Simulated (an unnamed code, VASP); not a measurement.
# Mg4MoSe2 (MoSe2 on Mg): VASP beside the unnamed code

Aim: how closely do two programs agree when they are given the same cell, functional and k mesh? The structure shown is the end of the VASP relaxation below.

Calculated with the unnamed code; plane waves, with VASP 6.6.1 beside it; single point at PBE with D3(BJ).

## (1) The structure

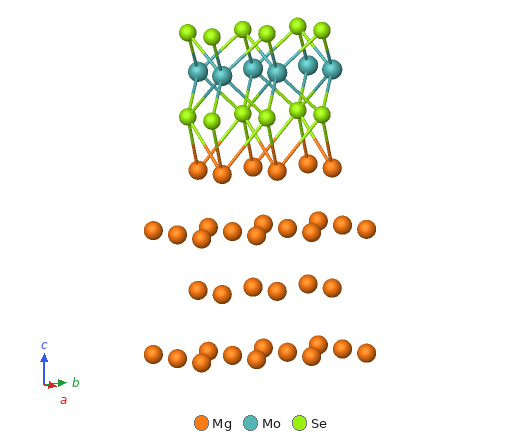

The starting structure, seen from the side, with the c axis up (magnesium orange, molybdenum teal, selenium green). 2×3×1 cells are drawn. Some periodic images of atoms are drawn too.

The cell holds 7 atoms: 4 Mg, 1 Mo and 2 Se. Cell: a = 3.278 Å, b = 3.278 Å, c = 30.746 Å, α = 90.0°, β = 90.0°, γ = 120.0°. It derives from MoSe2. As first built, before any earlier steps moved the atoms: MoSe2 on 4 layers of Mg, the metal strained to the sheet. Vacuum lies along c.

## (2) VASP: relaxation, PBE with D3(BJ)

This run makes the geometry at which the two programs are then compared.

Lines of VASP's logs that name or quote its potential files are left out.

Input file INCAR:

```
SYSTEM = Mg4MoSe2
PREC = Normal
ENCUT = 330
EDIFF = 1E-05
NELM = 120
ISMEAR = 1
SIGMA = 0.1
LREAL = .FALSE.
ALGO = Fast
GGA = PE
IVDW = 12
NBANDS = 24
LASPH = .TRUE.
LORBIT = 11
LWAVE = .FALSE.
LCHARG = .FALSE.
KPAR = 4
IBRION = 2
NSW = 50
ISIF = 2
EDIFFG = -0.03
POTIM = 0.5
MAXMIX = 40
IDIPOL = 3
LDIPOL = .TRUE.
DIPOL = 0.5 0.5 0.497
```

Input file POSCAR:

```
Mg4MoSe2
1.0
    3.2776430400      0.0000000000      0.0000000000
   -1.6388215200      2.8385221370      0.0000000000
    0.0000000000      0.0000000000     30.7463504090
Mg Mo Se
4 1 2
Selective dynamics
Direct
    0.0000000000      0.0000000000      0.2601934830  F F F
    0.3333333330      0.6666666670      0.3435462850  F F F
    0.0000000000      0.0000000000      0.4236496720  T T T
    0.3333333330      0.6666666670      0.5059313480  T T T
    0.3333333330      0.6666666670      0.6483542200  T T T
    0.6666666670      0.3333333330      0.5937466480  T T T
    0.6666666670      0.3333333330      0.7029617920  T T T
```

Input file KPOINTS:

```
Automatic mesh
0
Gamma
9 9 1
0 0 0
```

Potentials, in the order of the species: Mg, Mo_sv and Se (PBE family, release 64).

The run is started by

```console
> mpirun -np 4 vasp_std
```

Numbers of over 12 decimals in the logs are rounded to 6 here.

What it wrote:

```text
[banner, memory and clock lines left out]
running    4 mpi-ranks, on    1 nodes
 distrk:  each k-point on    1 cores,    4 groups
 distr:  one band on    1 cores,    1 groups

 POSCAR found type information on POSCAR MgMoSe
 POSCAR found :  3 types and       7 ions
 LDA part: xc-table for (Slater+PW92), standard interpolation
 POSCAR, INCAR and KPOINTS ok, starting setup
 FFT: planning ... GRIDC
 FFT: planning ... GRID_SOFT
 FFT: planning ... GRID
 WAVECAR not read
 entering main loop
       N       E                     dE             d eps       ncg     rms          rms(c)
DAV:   1     0.122800702816E+03    0.12280E+03   -0.12855E+04   768   0.767E+02
DAV:   2    -0.139174411179E+02   -0.13672E+03   -0.12842E+03   776   0.173E+02
DAV:   3    -0.261227170284E+02   -0.12205E+02   -0.11998E+02   768   0.463E+01
DAV:   4    -0.264420319354E+02   -0.31931E+00   -0.31722E+00   728   0.774E+00
DAV:   5    -0.264510132559E+02   -0.89813E-02   -0.89552E-02   848   0.118E+00    0.175E+01
RMM:   6    -0.263873320206E+02    0.63681E-01   -0.49839E+00   594   0.113E+01    0.893E+00
RMM:   7    -0.730554941825E+02   -0.46668E+02   -0.34915E+01   804   0.141E+01    0.168E+01
RMM:   8    -0.295578017412E+02    0.43498E+02   -0.84849E+00   704   0.846E+00    0.818E+00
RMM:   9    -0.278890541009E+02    0.16687E+01   -0.61731E-01   603   0.281E+00    0.553E+00
RMM:  10    -0.258778417543E+02    0.20112E+01   -0.48129E-01   616   0.240E+00    0.372E+00
RMM:  11    -0.256533481876E+02    0.22449E+00   -0.29889E-01   650   0.186E+00    0.288E+00
RMM:  12    -0.256198847070E+02    0.33463E-01   -0.51326E-02   724   0.720E-01    0.271E+00
RMM:  13    -0.256269940866E+02   -0.71094E-02   -0.91485E-03   712   0.272E-01    0.277E+00
RMM:  14    -0.253384916966E+02    0.28850E+00   -0.28397E-01   856   0.233E+00    0.736E-01
[...]
RMM:  18    -0.253345838674E+02    0.39384E-03   -0.95842E-04   670   0.112E-01    0.101E-01
RMM:  19    -0.253344227810E+02    0.16109E-03   -0.31536E-04   609   0.567E-02    0.647E-02
RMM:  20    -0.253344401499E+02   -0.17369E-04   -0.14744E-04   549   0.471E-02    0.153E-02
RMM:  21    -0.253344782991E+02   -0.38149E-04   -0.41590E-05   473   0.220E-02    0.119E-02
RMM:  22    -0.253345497692E+02   -0.71470E-04   -0.25481E-05   427   0.178E-02    0.217E-02
RMM:  23    -0.253345782454E+02   -0.28476E-04   -0.11118E-05   390   0.143E-02    0.433E-03
RMM:  24    -0.253346043762E+02   -0.26131E-04   -0.50739E-06   370   0.907E-03    0.354E-03
RMM:  25    -0.253346093914E+02   -0.50153E-05   -0.12074E-06   223   0.462E-03
   1 F= -.27557974E+02 E0= -.27556097E+02  d E =-.275580E+02
[... from here on, the cycles between the ionic steps are left out ...]
   2 F= -.27566019E+02 E0= -.27564057E+02  d E =-.804449E-02
   3 F= -.27566019E+02 E0= -.27564064E+02  d E =-.804454E-02
  25 F= -.27632436E+02 E0= -.27630214E+02  d E =-.188780E-01
  26 F= -.27632684E+02 E0= -.27630370E+02  d E =-.191254E-01
  27 F= -.27636314E+02 E0= -.27634140E+02  d E =-.363086E-02
  28 F= -.27638704E+02 E0= -.27636781E+02  d E =-.602023E-02
  29 F= -.27640112E+02 E0= -.27638239E+02  d E =-.140844E-02
  30 F= -.27640722E+02 E0= -.27638932E+02  d E =-.201775E-02
  31 F= -.27640825E+02 E0= -.27639106E+02  d E =-.103287E-03
  32 F= -.27640941E+02 E0= -.27639196E+02  d E =-.219964E-03
  33 F= -.27640942E+02 E0= -.27639201E+02  d E =-.220402E-03
  34 F= -.27640944E+02 E0= -.27639202E+02  d E =-.222896E-03
  35 F= -.27641134E+02 E0= -.27639387E+02  d E =-.189632E-03
  36 F= -.27641387E+02 E0= -.27639629E+02  d E =-.442255E-03
 curvature:  -3.59 expect dE=-0.325E-03 dE for cont linesearch -0.118E-05
 trial: gam= 0.39866 g(F)=  0.906E-04 g(S)=  0.000E+00 ort = 0.855E-05 (trialstep = 0.212E+01)
 search vector abs. value=  0.133E-03
 bond charge predicted
       N       E                     dE             d eps       ncg     rms          rms(c)
DAV:   1    -0.253370181849E+02    0.14851E-03   -0.14224E-02   632   0.535E-01    0.838E-02
RMM:   2    -0.253370624138E+02   -0.44229E-04   -0.67957E-04   581   0.118E-01    0.126E-02
RMM:   3    -0.253370726374E+02   -0.10224E-04   -0.78428E-05   526   0.422E-02    0.537E-03
RMM:   4    -0.253370745978E+02   -0.19604E-05   -0.12472E-05   345   0.171E-02
  37 F= -.27641487E+02 E0= -.27639760E+02  d E =-.100503E-03
 trial-energy change:   -0.000101  1 .order   -0.000084   -0.000200    0.000031
 step:   1.8337(harm=  1.8337)  dis= 0.00293  next Energy=   -27.641473 (dE=-0.862E-04)
 reached required accuracy - stopping structural energy minimisation
```

Parts of OUTCAR (step 2):

```text
ion  position               nearest neighbor table
   1  0.000  0.000  0.260-   2 3.19   2 3.19   2 3.19
   2  0.333  0.667  0.344-   3 3.11   3 3.11   3 3.11   1 3.19   1 3.19   1 3.19
   3  0.000  0.000  0.424-   2 3.11   2 3.11   2 3.11   4 3.16   4 3.16   4 3.16
   4  0.333  0.667  0.506-   3 3.16   3 3.16   3 3.16
   5  0.333  0.667  0.648-   7 2.53   6 2.53   7 2.53   6 2.53   7 2.53   6 2.53
   6  0.667  0.333  0.594-   5 2.53   5 2.53   5 2.53
   7  0.667  0.333  0.703-   5 2.53   5 2.53   5 2.53

  LATTYP: Found a hexagonal cell.
 ALAT       =     3.2776430400
 C/A-ratio  =     9.3806281019

 Subroutine GETGRP returns: Found  6 space group operations
 (whereof  6 operations were pure point group operations)

The static configuration has the point symmetry C_3v.

 Found     12 irreducible k-points:

   k-points           NKPTS =     12   k-points in BZ     NKDIM =     12   number of bands    NBANDS=     24

   dimension x,y,z NGX =    16 NGY =   16 NGZ =  140
   dimension x,y,z NGXF=    32 NGYF=   32 NGZF=  280

   ENCUT  =  330.0 eV  24.25 Ry    4.92 a.u.   4.85  4.85 45.54*2*pi/ulx,y,z

   NELECT =      34.0000    total number of electrons

 k-points in reciprocal lattice and weights: Automatic mesh
   0.00000000  0.00000000  0.00000000       0.012
   0.11111111  0.00000000  0.00000000       0.074
   0.22222222  0.00000000  0.00000000       0.074
   0.33333333  0.00000000  0.00000000       0.074
   0.44444444  0.00000000  0.00000000       0.074
   0.11111111  0.11111111  0.00000000       0.074
   0.22222222  0.11111111  0.00000000       0.148
   0.33333333  0.11111111  0.00000000       0.148
   0.44444444  0.11111111  0.00000000       0.074
   0.22222222  0.22222222  0.00000000       0.074
   0.33333333  0.22222222  0.00000000       0.148
   0.33333333  0.33333333  0.00000000       0.025

 Edisp (eV)   -2.30421

 dipolmoment           0.000000      0.000000      0.031874 electrons x Angstroem

 average (electrostatic) potential at core
       1 -41.5186       2 -41.2106       3 -41.1446       4 -41.6334       5 -82.0177
       6 -59.0588       7 -58.6408

 E-fermi :   0.6213

 k-point     1 :       0.0000    0.0000    0.0000
  band No.  band energies     occupation
    ...
     13      -2.5977      2.00000
     14      -1.6620      2.00000
     15      -1.6620      2.00000
     16      -1.3455      2.00000
     17      -0.8129      2.00000
     18       1.3077     -0.00000
     19       1.9161     -0.00000
     20       1.9161     -0.00000
     21       2.5321     -0.00000
     22       2.5321     -0.00000
    ...

 k-point     2 :       0.1111    0.0000    0.0000
  band No.  band energies     occupation
    ...
     13      -2.4399      2.00000
     14      -1.9404      2.00000
     15      -1.9141      2.00000
     16      -1.1731      2.00000
     17      -0.7158      2.00000
     18       0.9994     -0.00000
     19       1.8269     -0.00000
     20       1.8711     -0.00000
     21       1.9883     -0.00000
     22       2.5648     -0.00000
    ...

 k-point     3 :       0.2222    0.0000    0.0000
  band No.  band energies     occupation
    ...
     13      -2.5295      2.00000
     14      -2.0971      2.00000
     15      -2.0185      2.00000
     16      -1.3513      2.00000
     17      -0.4008      2.00000
     18       0.6948      0.05694
     19       1.5340     -0.00000
     20       1.6894     -0.00000
     21       2.3699     -0.00000
     22       2.8485      0.00000
    ...

 Edisp (eV)   -2.30441

  Total      -1.52280    -1.52280    -0.34800     0.00000     0.00000     0.00000
  in kB      -8.52917    -8.52917    -1.94913     0.00000     0.00000     0.00000
  external pressure =       -6.34 kB  Pullay stress =        0.00 kB

  energy-cutoff  :      330.00
  volume of cell :      286.05
      direct lattice vectors                 reciprocal lattice vectors
     3.277643040  0.000000000  0.000000000     0.305097287  0.176148001  0.000000000
    -1.638821520  2.838522137  0.000000000     0.000000000  0.352296002  0.000000000
     0.000000000  0.000000000 30.746350409     0.000000000  0.000000000  0.032524185

 POSITION                                       TOTAL-FORCE (eV/Angst)
 -----------------------------------------------------------------------------------
      0.00000      0.00000      8.00000        -0.000000     -0.000000      0.076986
     -0.00000      1.89235     10.56279         0.000000      0.000000     -0.067467
      0.00000      0.00000     13.01144         0.000000      0.000000     -0.003707
     -0.00000      1.89235     15.42311         0.000000     -0.000000     -0.008593
     -0.00000      1.89235     19.40867        -0.000000     -0.000000      0.000331
      1.63882      0.94617     17.68151        -0.000000      0.000000     -0.009853
      1.63882      0.94617     21.08619        -0.000000      0.000000      0.012302
 -----------------------------------------------------------------------------------
    total drift:                                0.000005     -0.000004     -0.003717

  FREE ENERGIE OF THE ION-ELECTRON SYSTEM (eV)
  ---------------------------------------------------
  free  energy   TOTEN  =       -27.6414871656 eV

  energy  without entropy=      -27.6363054885  energy(sigma->0) =      -27.63975994

 reached required accuracy - stopping structural energy minimisation

 vacuum level on the upper side and lower side of the slab         4.781         4.152

 total charge
# of ion       s       p       d       tot
------------------------------------------
    1        0.217   0.103   0.007   0.326
    2        0.211   0.122   0.011   0.345
    3        0.212   0.129   0.012   0.353
    4        0.212   0.113   0.017   0.342
    5        2.261   6.172   3.962  12.395
    6        1.473   2.356   0.074   3.903
    7        1.478   2.322   0.064   3.865
--------------------------------------------------
tot          6.063  11.318   4.148  21.529

[... 3 further parts left out ...]
```

CONTCAR:

```
Mg4MoSe2
   1.00000000000000
     3.2776430400000001    0.0000000000000000    0.0000000000000000
    -1.6388215200000000    2.8385221370000000    0.0000000000000000
     0.0000000000000000    0.0000000000000000   30.7463504090000015
  Mg              Mo              Se
     4     1     2
Selective dynamics
Direct
     0.0000000000000000    0.0000000000000000    0.2601934830000019   F   F   F
     0.3333333329999988    0.6666666670000012    0.3435462850000022   F   F   F
     0.0000000000000000    0.0000000000000000    0.4231863365699237   T   T   T
     0.3333333329999988    0.6666666670000012    0.5016241133341226   T   T   T
     0.3333333329999988    0.6666666670000012    0.6312511627093581   T   T   T
     0.6666666670000012    0.3333333329999988    0.5750767297775574   T   T   T
     0.6666666670000012    0.3333333329999988    0.6858112653845071   T   T   T
```

[end of part 1 of 2]

[Lines on the potential files, build, host, timing and source positions are cut from VASP's logs without a mark.]

[Logs are printed without paths, hosts, clocks, repeated set-up lines and the standing remarks that a program may print on its own settings, such as how far it seeks lower states.]

[Hosts, paths, dates, database ids (printed as entryN), source tags and the programs' standing remarks are cut or masked in the printed files.]
